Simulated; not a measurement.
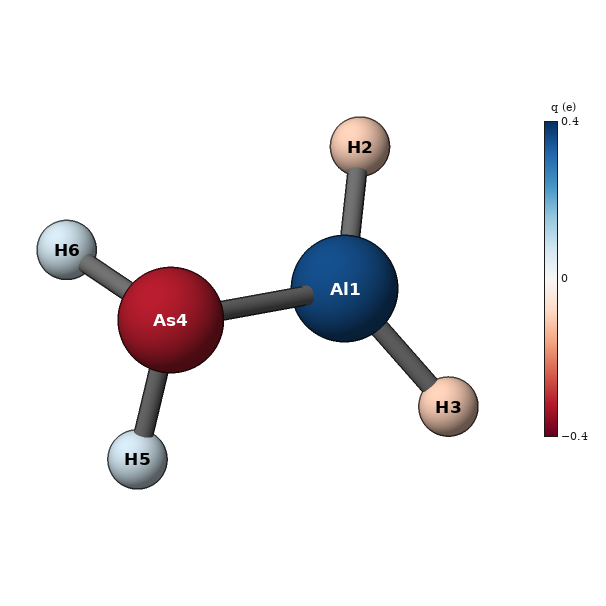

Atoms are coloured by their Mulliken charges. The geometry was computed by an optimisation with PBE0-D4/def2-TZVP. Properties computed with RKS PBE0-D4/def2-TZVP.

List the Mulliken charges.

| atom | value (e) |
| --- | --- |
| Al1 | 0.35 |
| H2 | −0.10 |
| H3 | −0.10 |
| As4 | −0.31 |
| H5 | 0.08 |
| H6 | 0.08 |

Mulliken values depend strongly on the basis set and can even reverse the polarity of a bond.

Run time: the PBE0-D4/def2-TZVP relaxation behind this (6 atoms in its input) took 7.5 s of wall time on 4 threads of Arm Neoverse V2. The host was shared with other jobs. The program was a development build.
